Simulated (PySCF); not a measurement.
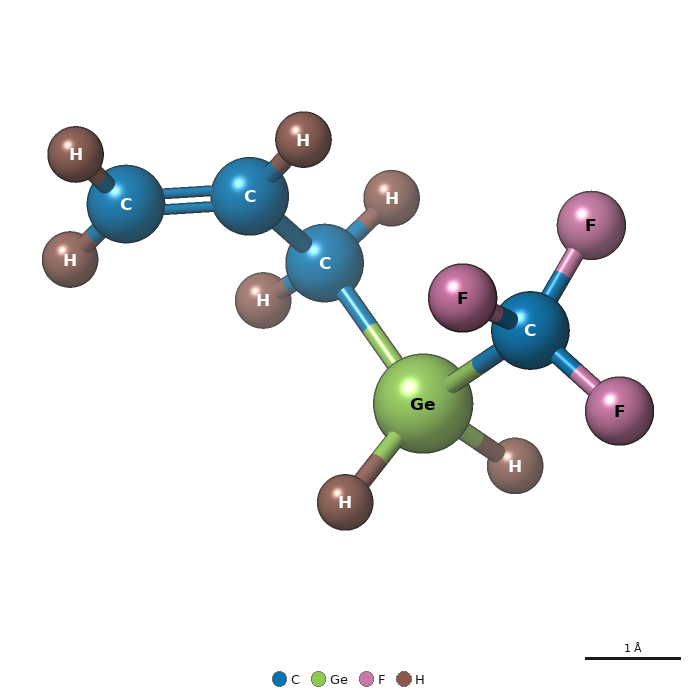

Atoms fade into the background with distance from the viewer. The geometry was computed by an optimisation with GFN2-xTB. No frequency run is at hand to confirm it as a minimum. Masses are those of the most abundant isotopes; constants are for the rigid equilibrium geometry.

Q: What kind of rotor is it, and what are its rotational constants in cm⁻¹?

A: An asymmetric top (C1): A = 0.0694, B = 0.0322, C = 0.0265 cm⁻¹. Ray's parameter κ is −0.74, nearer the prolate limit.

The PBE0/pcSseg-1 NMR shielding run behind this (15 atoms in its input) took 30 s (wall time) on one thread (processor not recorded).
